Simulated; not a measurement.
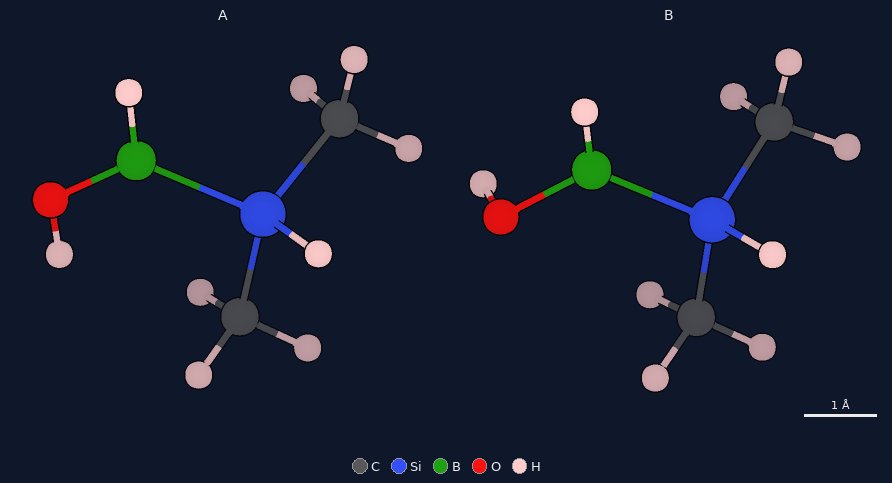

Two geometries of C2H9BOSi, drawn at one scale. One is the start of a relaxation, the other its converged end. A ball-and-stick model, seen at a tilt.

All numbers below come from RKS PBE-D4/6-31G*. Set-up: no spin polarisation; force threshold 0.015 eV/Å; at most 40 steps.

Question: Which one is relaxed?

Answer: Structure A is the relaxed one. The run was meant to prepare an end point of a later path (torsion) calculation, from a guessed geometry; whether the relaxed structure still is that end point isn't judged here. The largest move after the best rigid fit is that of an H atom, 1.08 Å. By element the largest moves are H 1.08 Å, O 0.26 Å, B 0.20 Å, C 0.17 Å, Si 0.09 Å. Some distances before and after: B–O 1.521 → 1.369 Å, B–H 1.078 → 1.211 Å, C–Si 1.825 → 1.910 Å, B–Si 1.959 → 2.040 Å. Among the angles between lasting bonds that change: Si–B–O 116.4° → 121.8°, Si–C–H 106.9° → 111.9°, B–O–H 106.6° → 111.4°. Among other motions, groups turn about B–O by about 90°. After 16 accepted moves (17 points after the start) the energy has fallen by 1.594 eV. Largest force component: 5.9 eV/Å at the start, 0.011 eV/Å at the end. The line search rejected the trial step at point 9 of the run, counted from 0. The forces were under the threshold at step 14 (counted from 0), but the run went on from there.

The PBE-D4/6-31G* relaxation behind this (14 atoms in its input) took 45 s on 2 threads of Arm Neoverse V1, with a peak memory of 0.15 GiB. Command: `dft run input.yaml --threads 2 --pin off --max-ram 3072MiB --backend cpu --events-out ev --progress --plain --runs-dir out`. The host was shared, and the program was a development build.
